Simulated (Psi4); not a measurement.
# Single-point calculation of AlO

System: AlO (oxoaluminum), multiplicity 2, SMILES [O]=[Al].
Method: CCSD(T)/cc-pVTZ, UHF (Psi4 1.11).

The run did not end well. The geometry was optimised with BP86/6-311G**.

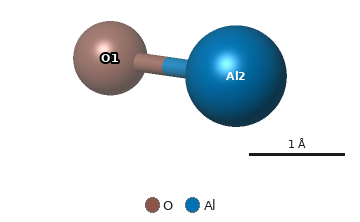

Figure 1. The structure (ball-and-stick view, seen at an oblique angle; atoms are numbered from 1 in the order of the input). Sticks mark near contacts. Bond lengths as drawn: Al–O 1.65 Å.

### Input (calc.in)
```
memory 1600 MB

molecule geom {
  0 2
  O      0.000000     0.000000    -0.042544
  Al     0.000000     0.000000     1.605418
  units angstrom
  symmetry c1
}

set globals {
  basis              cc-pVTZ
  reference          uhf
  scf_type           pk
  freeze_core        true
  maxiter            150
  damping_percentage 30
  guess              sap
  d_convergence      1e-06
}

e = energy("ccsd(t)")
```

Run as:
```bash
psi4 -n 1 calc.in calc.out
```

### What the program printed
```
Psi4 1.11 release

   => Loading Basis Set <=

    Name: CC-PVTZ
    Role: ORBITAL
    Keyword: BASIS

         ---------------------------------------------------------
                                   SCF
                              UHF Reference
                        1 Threads,   1525 MiB Core
         ---------------------------------------------------------

  ==> Geometry <==

    Molecular point group: c1
    Full point group: C_inf_v

    Geometry (in Angstrom), charge = 0, multiplicity = 2:

       Center              X                  Y                   Z               Mass
    ------------   -----------------  -----------------  -----------------  -----------------
         O            0.000000000000     0.000000000000    -1.034625869292    15.994914619570
         AL           0.000000000000     0.000000000000     0.613336130708    26.981538530000

  Running in c1 symmetry.

  Rotational constants: A = ************  B =      0.61814  C =      0.61814 [cm^-1]
  Rotational constants: A = ************  B =  18531.25136  C =  18531.25136 [MHz]
  Nuclear repulsion =   33.395448383931182

  Charge       = 0
  Multiplicity = 2
  Electrons    = 21
  Nalpha       = 11
  Nbeta        = 10

  ==> Algorithm <==

  SCF Algorithm Type is PK.
  DIIS enabled.
  MOM disabled.
  Fractional occupation disabled.
  Guess Type is SAP.
  Energy threshold   = 1.00e-08
  Density threshold  = 1.00e-06
  Integral threshold = 1.00e-12

  ==> Primary Basis <==

  Basis Set: CC-PVTZ
    Blend: CC-PVTZ
    Number of shells: 22
    Number of basis functions: 64
    Number of Cartesian functions: 74
    Spherical Harmonics?: true
    Max angular momentum: 3

  ==> Integral Setup <==

  Using in-core PK algorithm.
   Calculation information:
      Number of atoms:                   2
      Number of AO shells:              22
      Number of primitives:             86
      Number of atomic orbitals:        74
      Number of basis functions:        64

      Integral cutoff                 1.00e-12
      Number of threads:                 1

  Performing in-core PK
  Using 4328480 doubles for integral storage.
  We computed 32131 shell quartets total.
  Whereas there are 32131 unique shell quartets.

  ==> DiskJK: Disk-Based J/K Matrices <==

    J tasked:                  Yes
    K tasked:                  Yes
    wK tasked:                  No
    Memory [MiB]:             1144
    Schwarz Cutoff:          1E-12

  Minimum eigenvalue in the overlap matrix is 4.3547963485E-03.
  Reciprocal condition number of the overlap matrix is 1.1824606606E-03.
    Using symmetric orthogonalization.

  ==> Pre-Iterations <==

  ==> SAP guess <==

   => Molecular Quadrature <=

    Radial Scheme          =       TREUTLER
    Pruning Scheme         =           NONE
    Nuclear Scheme         =       TREUTLER

    Blocking Scheme        =         OCTREE
    BS radius alpha        =              1
    Pruning alpha          =              1
    Radial Points          =             75
    Spherical Points       =            302
    Total Points           =          43457
    Total Blocks           =            408
    Max Points             =            256
    Max Functions          =             64
    Weights Tolerance      =       1.00E-15

   -------------------------------------------------------
    Irrep   Nso     Nmo     Nalpha   Nbeta   Ndocc  Nsocc
   -------------------------------------------------------
     A         64      64      11      10      10       1
   -------------------------------------------------------
    Total      64      64      11      10      10       1
   -------------------------------------------------------

  ==> Iterations <==

                        Total Energy        Delta E     RMS |[F,P]|

   @UHF iter   1:  -316.24822988056331   -3.16248e+02   1.80096e-02 ADIIS/DIIS
   @UHF iter   2:  -314.25908907660079    1.98914e+00   3.22306e-02 ADIIS/DIIS/DAMP=30%
   @UHF iter   3:  -314.63983933162075   -3.80750e-01   2.80461e-03 ADIIS/DIIS/DAMP=30%
   @UHF iter   4:  -316.35552146961930   -1.71568e+00   5.80915e-03 ADIIS/DIIS/DAMP=30%
   @UHF iter   5:  -316.52633292899054   -1.70811e-01   3.61935e-03 ADIIS/DIIS/DAMP=30%
   @UHF iter   6:  -316.62039843835407   -9.40655e-02   2.05681e-03 ADIIS/DIIS/DAMP=30%
   @UHF iter   7:  -316.69397048343779   -7.35720e-02   1.30875e-03 ADIIS/DIIS/DAMP=30%
   @UHF iter   8:  -316.73466432493905   -4.06938e-02   1.01065e-03 ADIIS/DIIS/DAMP=30%
   @UHF iter   9:  -316.72848405799164    6.18027e-03   4.88775e-04 ADIIS/DIIS/DAMP=30%
   @UHF iter  10:  -316.75434919672119   -2.58651e-02   4.97521e-04 ADIIS/DIIS/DAMP=30%
[... 130 lines of further cycles ...]
   @UHF iter 141:  -316.75690194454523   -9.12364e-03   2.84634e-04 ADIIS/DIIS/DAMP=30%
   @UHF iter 142:  -316.75350162050552    3.40032e-03   3.19850e-04 ADIIS/DIIS/DAMP=30%
   @UHF iter 143:  -316.75624127590254   -2.73966e-03   3.72098e-04 ADIIS/DIIS/DAMP=30%
   @UHF iter 144:  -316.76081601436243   -4.57474e-03   2.50854e-04 ADIIS/DIIS/DAMP=30%
   @UHF iter 145:  -316.76317371418867   -2.35770e-03   7.80590e-04 ADIIS/DIIS/DAMP=30%
   @UHF iter 146:  -316.74728857054612    1.58851e-02   1.14565e-03 ADIIS/DIIS/DAMP=30%
   @UHF iter 147:  -316.75511832458039   -7.82975e-03   9.25077e-04 ADIIS/DIIS/DAMP=30%
   @UHF iter 148:  -316.75504058395722    7.77406e-05   8.72372e-04 ADIIS/DIIS/DAMP=30%
   @UHF iter 149:  -316.75545787930855   -4.17295e-04   9.30746e-04 ADIIS/DIIS/DAMP=30%
   @UHF iter 150:  -316.73797713416900    1.74807e-02   1.25543e-03 ADIIS/DIIS/DAMP=30%

PsiException: Could not converge SCF iterations in 150 iterations.

  Failed to converge.

psi4.driver.p4util.exceptions.SCFConvergenceError: Could not converge SCF iterations in 150 iterations.

Printing out the relevant lines from the Psithon --> Python processed input file:
    core.set_global_option("FREEZE_CORE", "true")
    core.set_global_option("MAXITER", 150)
    core.set_global_option("DAMPING_PERCENTAGE", 30)
    core.set_global_option("GUESS", "sap")
    core.set_global_option("D_CONVERGENCE", 1e-06)
--> e = energy("ccsd(t)")

!-------------------------------------------------------!
!                                                       !
!  Could not converge SCF iterations in 150 iterations. !
!                                                       !
!-------------------------------------------------------!

    Psi4 run time: 0:00:06.15
```

### Outcome

| quantity | value |
| --- | --- |
| outcome | not converged |
| hardware | 1 thread of Intel Xeon @ 2.50GHz (Skylake/Cascade Lake), 12 GiB of memory available, shared host |
| wall time | 7.8 s |
| peak memory | 0.4 GiB |

### Diagnosis

The run did not converge: “Could not converge SCF iterations in 150 iterations.” Its last values are not results.
